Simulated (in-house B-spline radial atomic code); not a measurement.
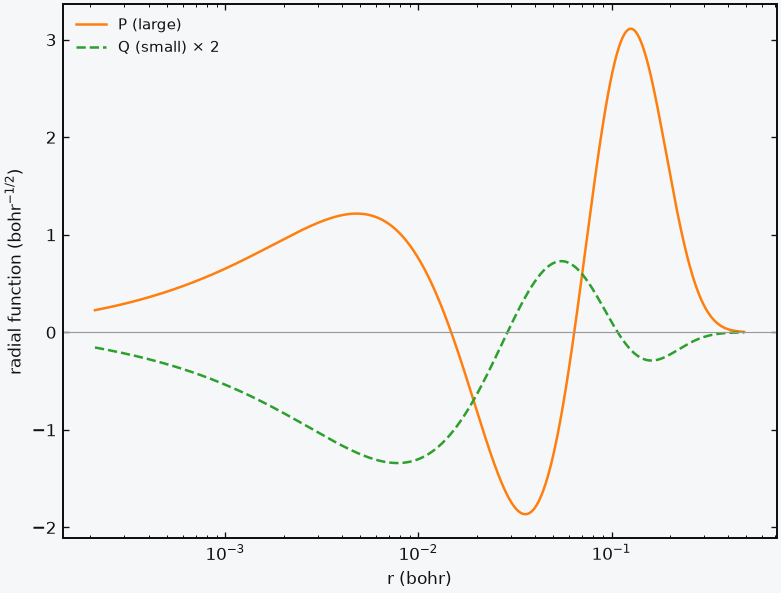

Am⁷⁸⁺ (Z = 95, 17 electrons); electrons: [Ne] 3s2 3p5 (open shells shared over both j by 2j + 1). Computed with an in-house B-spline radial code: Dirac-Hartree-Fock, average of configuration, Fermi nucleus, basis-set limit.

The plot shows the large and small radial components of the 3s1/2 spinor.

> What does the plot show?

The spinor has κ = −1: the large component has l = 0 and 2 radial nodes (r = 0.0148 and 0.0641 bohr), the small one has l = 1. The small component carries 1.3 % of the norm; ⟨r⟩ = 0.132 bohr and the eigenvalue is −12.21 keV.

A run of the calculation behind this took 0.73 s (wall time) on one thread (processor not recorded).
